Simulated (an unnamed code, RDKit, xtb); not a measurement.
**Which structure has the formula C2GeN?**

Given the formula C2GeN (odd number of electrons) and nothing else, which arrangement of the atoms is the most stable in the gas at 400 K, and what are its properties?

The funnel: GFN2-xTB relaxations, single points with a density functional, relaxations at r2SCAN-D4/def2-SVP, harmonic vibrations, and a last energy at a higher level. All values are calculated.

3 further runs of the same task are left out: 3 that didn't finish.

## (1) Candidates

All bonding patterns within simple valence rules are listed by program: one Lewis structure each, at most two rings and one unusual centre or charged pair. O–O, O–halogen and N–halogen bonds and N–N–N chains are not drawn. That gives 12 candidates.

```csv
label,SMILES,spin
c256,[C]#C[N+]#[Ge-],doublet
c362,[C]#[C][Ge]#[N],doublet
c470,[C]#[Ge][N+]#[C-],doublet
c480,[C]#[Ge][C]#N,doublet
c495,[C]1=[Ge]2[C-]=[N+]12,doublet
c498,[C]=[C]1[N]=[Ge]1,doublet
c508,[C]1=[C]2[Ge-]=[N+]12,doublet
c641,N#C[C]#[Ge],doublet
c821,N1=[C]2[Ge]=[C]12,doublet
c836,[Ge]=[C]1[C]=N1,doublet
c861,[C-]#[N+][C]#[Ge],doublet
c989,[C]1=[C]2[N]=[Ge]12,doublet
```

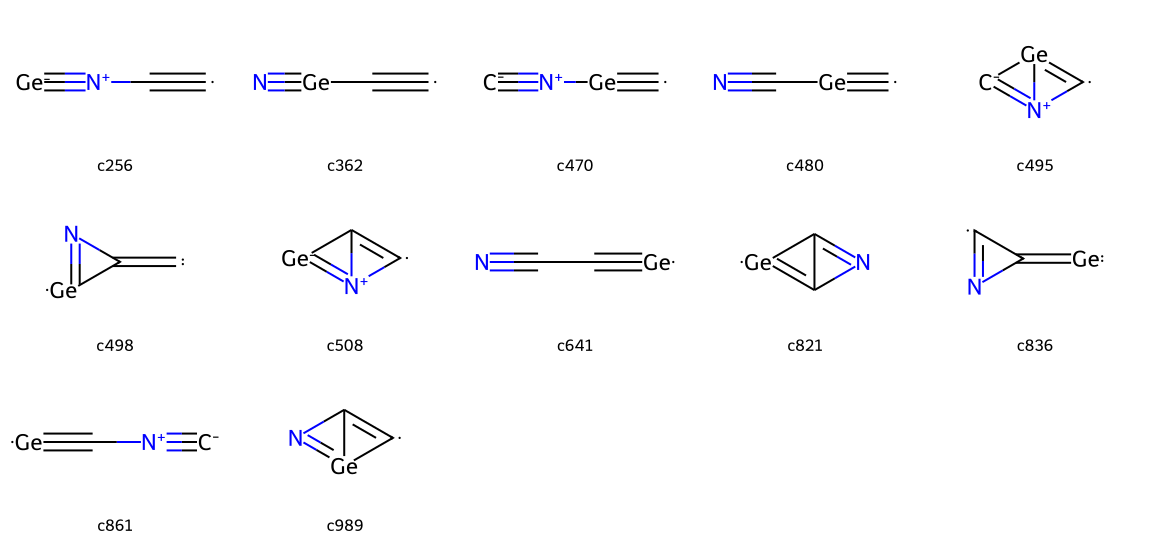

Structural formulas of the candidates.

Candidates are built by distance geometry, with a force field where one applies, in up to four conformers (letters a to d). 10 starts with atoms placed at random are added, to find patterns that the rules miss.

## (2) Search with GFN2-xTB

All 34 starts are relaxed the same way. One of them, c470a (enumerated, embedded by distance geometry), in full:

Contents of start.xyz:

```xyz
4
c470a
C     -3.491214    -0.134551    -2.346044
C      0.619773     1.996762    -0.534005
Ge    -1.998203     0.645068    -1.672106
N     -0.340589     1.521857    -0.965327
```

Launch:

```sh
xtb start.xyz --gfn 2 --opt --uhf 1
```

What it wrote:

```text
* xtb version 6.7.1
   ID    Z sym.   atoms
    1    6 C      1, 2
    2   32 Ge     3
    3    7 N      4

           -------------------------------------------------
          |                Calculation Setup                |
           -------------------------------------------------

          program call               : xtb start.xyz --gfn 2 --opt --uhf 1
          coordinate file            : start.xyz
          omp threads                :                     1

           -------------------------------------------------
          |                 G F N 2 - x T B                 |
           -------------------------------------------------

      * Hamiltonian:
        H0-scaling (s, p, d)           1.850000    2.230000    2.230000
        zeta-weighting                 0.500000
      * Dispersion:
        s8                             2.700000
        a1                             0.520000
        a2                             5.000000
        s9                             5.000000
      * Repulsion:
        kExp                           1.500000    1.000000
        rExp                           1.000000
      * Coulomb:
        alpha                          2.000000
        third order                    shell-resolved
        anisotropic                    true
        a3                             3.000000
        a5                             4.000000
        cn-shift                       1.200000
        cn-exp                         4.000000
        max-rad                        5.000000

          ...................................................
          :                      SETUP                      :
          :.................................................:
          :  # basis functions                  22          :
          :  # atomic orbitals                  21          :
          :  # shells                            9          :
          :  # electrons                        17          :
          :  max. iterations                   250          :
          :  Hamiltonian                  GFN2-xTB          :
          :  restarted?                      false          :
          :  GBSA solvation                  false          :
          :  PC potential                    false          :
          :  electronic temp.          300.0000000     K    :
          :  accuracy                    1.0000000          :
          :  -> integral cutoff          0.2500000E+02      :
          :  -> integral neglect         0.1000000E-07      :
          :  -> SCF convergence          0.1000000E-05 Eh   :
          :  -> wf. convergence          0.1000000E-03 e    :
          :  Broyden damping             0.4000000          :
          :  net charge                          0          :
          :  unpaired electrons                  1          :
          ...................................................

[... 7 lines left out ...]
   *** convergence criteria satisfied after 40 iterations ***
[... 28 lines left out ...]
         :: total energy              -8.850412844422 Eh    ::
[... 39 lines left out ...]
          :   energy convergence         0.5000000E-05 Eh   :
          :   grad. convergence          0.1000000E-02 Eh/α :
[... 25 lines left out ...]
 * total energy  :    -8.8504128 Eh     change       -0.2258135E-08 Eh
[... 16 lines left out ...]
 * total energy  :    -8.8516629 Eh     change       -0.1250068E-02 Eh
[... 16 lines left out ...]
 * total energy  :    -8.8524105 Eh     change       -0.7475865E-03 Eh
[... 16 lines left out ...]
 * total energy  :    -8.8524652 Eh     change       -0.5470218E-04 Eh
[... 16 lines left out ...]
 * total energy  :    -8.8524730 Eh     change       -0.7796066E-05 Eh
[... 18 lines left out ...]
 * total energy  :    -8.8524739 Eh     change       -0.8832621E-06 Eh
[... 4 lines left out ...]
   *** GEOMETRY OPTIMIZATION CONVERGED AFTER 6 ITERATIONS ***
[... 2 lines left out ...]
 total energy gain   :        -0.0020610 Eh       -1.2933 kcal/mol
[... 15 lines left out ...]
 final structure:
[... 23 lines left out ...]
          |                Final Singlepoint                |
[... 18 lines left out ...]
          :  -> SCF convergence          0.1000000E-05 Eh   :
          :  -> wf. convergence          0.1000000E-03 e    :
[... 10 lines left out ...]
   *** convergence criteria satisfied after 3 iterations ***
[... 28 lines left out ...]
         :: total energy              -8.852473882804 Eh    ::
[... 28 lines left out ...]
             Fermi-level           -0.3611582 Eh           -9.8276 eV

     #   Z          covCN         q      C6AA      α(0)
     1   6 C        0.901    -0.172    40.971    10.707
     2   6 C        0.914    -0.089    38.241    10.351
     3  32 Ge       1.732     0.313   248.548    32.956
     4   7 N        1.737    -0.053    22.930     7.086

 Mol. C6AA /au·bohr⁶  :       1079.240751
 Mol. C8AA /au·bohr⁸  :      57407.751633
 Mol. α(0) /au        :         61.099700

Wiberg/Mayer (AO) data.
largest (>0.10) Wiberg bond orders for each atom

 ---------------------------------------------------------------------------
     #   Z sym  total        # sym  WBO       # sym  WBO       # sym  WBO
 ---------------------------------------------------------------------------
     1   6 C    2.206 --     3 Ge   1.944     4 N    0.170
     2   6 C    2.835 --     4 N    2.590     3 Ge   0.153
     3  32 Ge   2.973 --     1 C    1.944     4 N    0.876     2 C    0.153
     4   7 N    3.636 --     2 C    2.590     3 Ge   0.876     1 C    0.170
 ---------------------------------------------------------------------------

Topologies differ in total number of bonds
Writing topology from bond orders to xtbtopo.mol

molecular dipole:
                 x           y           z       tot (Debye)
 q only:       -0.101      -0.051      -0.044
   full:        0.343       0.183       0.151       1.060
molecular quadrupole (traceless):
                xx          xy          yy          xz          yz          zz
 q only:       -2.279      -2.914       0.609      -1.814      -1.164       1.670
  q+dip:       -6.396      -4.545       3.944      -5.986      -2.413       2.452
   full:      -10.023      -8.239       5.480      -9.103      -4.038       4.543

           -------------------------------------------------
          |                Geometry Summary                 |
           -------------------------------------------------

      molecular mass/u    :      110.6557252
   center of mass at/Å    :       -1.6437440       0.8303013      -1.5291581
  moments of inertia/u·Å² :        0.5600648E-03   0.1857950E+03   0.1857956E+03
rotational constants/cm⁻¹ :        0.3009943E+05   0.9073241E-01   0.9073215E-01

 * 2 selected distances

     #   Z          #   Z                                           value/Å
     1   6 C        3  32 Ge                                      1.7965320 (max)
     2   6 C        4   7 N                                       1.1699307 (min)

 * 2 distinct bonds (by element types)

   Z      Z             #   av. dist./Å        max./Å        min./Å
   6 C    7 N           1     1.1699307     1.1699307     1.1699307
   6 C   32 Ge          1     1.7965320     1.7965320     1.7965320

optimized geometry written to: xtbopt.xyz

           -------------------------------------------------
          | TOTAL ENERGY               -8.852473882804 Eh   |
          | GRADIENT NORM               0.000321675163 Eh/α |
          | HOMO-LUMO GAP               2.210815235878 eV   |
           -------------------------------------------------

------------------------------------------------------------------------
------------------------------------------------------------------------
 total:
```

## (3) The minima found

34 of the 34 relaxations converged; 21 ended on a minimum already found. 13 distinct structures remain:

```csv
label,start,SMILES after,spin,energy (kcal/mol)
c641a,drawn and random,N#C[C]#[Ge],doublet,0.0
c256b,drawn,[C][C][N][Ge] ‡,doublet,9.3
c989a,drawn and random,[C]1[C]2[N][Ge]12 ‡,doublet,18.3
c861a,drawn,[C-]#[N+][C]#[Ge],doublet,19.4
c821b,drawn and random,N1=[C]2[Ge]=[C]12,doublet,37.2
c495a,drawn,[C]1[N]2[C][Ge]12 ‡,doublet,37.9
c324,random and drawn,[C]1[C]2[Ge][N]12 ‡,doublet,38.1
c836a,drawn,[Ge]=[C]1[C]=N1,doublet,39.1
c357,random,[C]1[C][Ge][N]1 ‡,doublet,41.2
c508a,drawn,[C]1[C]2[Ge][N]12 ‡,doublet,43.7
c480a,drawn,[C]#[Ge][C]#N,doublet,81.9
c362b,drawn and random,[C]#[C][Ge]#[N],doublet,83.2
c470a,drawn,[C]#[Ge][N+]#[C-],doublet,86.1
```

‡ marks the bonded skeleton alone, with all bonds drawn single: no Lewis structure was assigned that passes a check against the bond lengths.

GFN2-xTB has no spin polarisation, so it can't rank spin states and is rough for open shells.

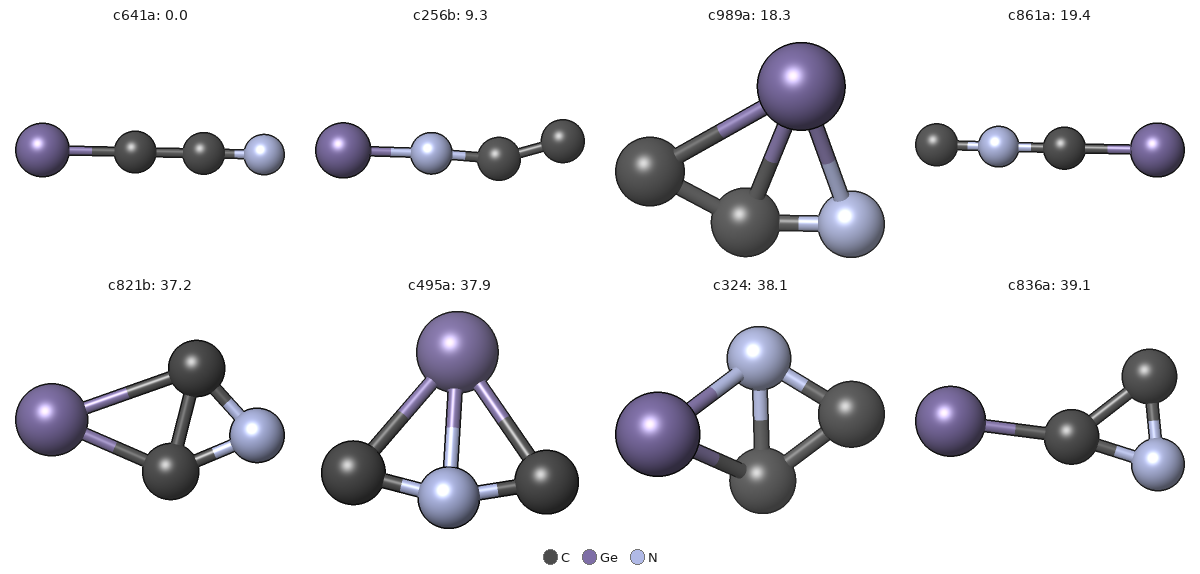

The 8 lowest minima that did not fall apart, with their GFN2-xTB energies in kcal/mol.

## (4) Single points on the low minima

A choice of the minima (the low ones first, few conformers of a pattern, up to a cap) and the lowest that fell apart get a single point at r2SCAN-D4/def2-SVP on the tight-binding geometry, and one at HF/STO-3G for comparison. The first, c641a:

Contents of input.yaml:

```yaml
crystal:
  periodic: [false, false, false]
  atoms:
    - {symbol: C, position_ang: [-1.213679, 1.038332, -2.175422]}
    - {symbol: C, position_ang: [-1.349822, 1.034002, -0.855076]}
    - {symbol: Ge, position_ang: [-1.535696, 1.030753, 0.932206]}
    - {symbol: "N", position_ang: [-1.093806, 1.042560, -3.341244]}
basis:
  gaussian:
    orbitals: def2-SVP
magnetization:
  spin_polarized: true
  initial_magnetization: 1
hamiltonian:
  xc: {name: r2SCAN}
  dispersion: d4
scf:
  lower_state_search: "off"
output: {orbitals: {seedname: orbitals}}
```

Launch:

```sh
dft run input.yaml --threads 1 --pin off --max-ram 2610MiB --events-out events.jsonl --progress --plain --runs-dir runs
```

What it wrote:

```text
Warning: RAYON_NUM_THREADS=1 ignored (pool sized by the plan → 1); use --threads N
Functional definition: r2SCAN
  name "r2SCAN"
  parameter k0 = 0.174
  parameter k1 = 0.065
  parameter a1 = 4.9479
  exchange = r2scan_x(k0 = k0, k1 = k1, a1 = a1)
  correlation = r2scan_c
these checks for a lower state are left out or cut short: stability, starts, cluster_reference, orbital_swaps, neighbouring_geometries, increment
839 factors; their error is unknown
mean field evaluation 1: about -60042.6735 eV, gradient 5.4e1 eV
mean field evaluation 2: about -59678.5790 eV, gradient 1.7e2 eV
mean field evaluation 4: about -60054.7552 eV, gradient 4.7e1 eV
mean field evaluation 8: about -60066.5706 eV, gradient 4.6e-1 eV
mean field evaluation 16: about -60066.5297 eV, gradient 6.0e-3 eV
mean field evaluation 32: about -60066.5297 eV, gradient 5.3e-5 eV
mean field -60066.52973658 eV, -2207.4042532630 hartree, gradient 1.4e-6 eV, S^2 0.774674; 0 other end points of the search recorded, 0 dependent functions left out
reference -60066.52974453 eV, -2207.4042535555 hartree; 26, 25 occupied and 48, 49 virtual orbitals, 839 factors
Total energy: -60066.55111035 eV, -2207.4050387347 hartree
Checks for a lower state left out: stability, starts, cluster_reference, orbital_swaps, neighbouring_geometries, increment
```

Run time: 71 s. Hardware: 1 thread of AMD EPYC (Zen 3), shared host.

Relative energies in kcal/mol, each column from its lowest structure that stays in one piece:

```csv
label,SMILES,spin,GFN2-xTB,HF/STO-3G,r2SCAN-D4/def2-SVP
c641a,N#C[C]#[Ge],doublet,0.0,0.0,0.0
c861a,[C-]#[N+][C]#[Ge],doublet,19.4,37.2,22.1
c989a,[C]1[C]2[N][Ge]12 ‡,doublet,18.3,63.6,34.0
c256b,[C][C][N][Ge] ‡,doublet,9.3,38.3,37.2
```

‡ marks the bonded skeleton alone, with all bonds drawn single: no Lewis structure was assigned that passes a check against the bond lengths.

## (5) Outcome

| quantity | value |
| --- | --- |
| outcome | no ranking |

**Reading.** No relaxation at the density-functional level finished. The search gives no answer.
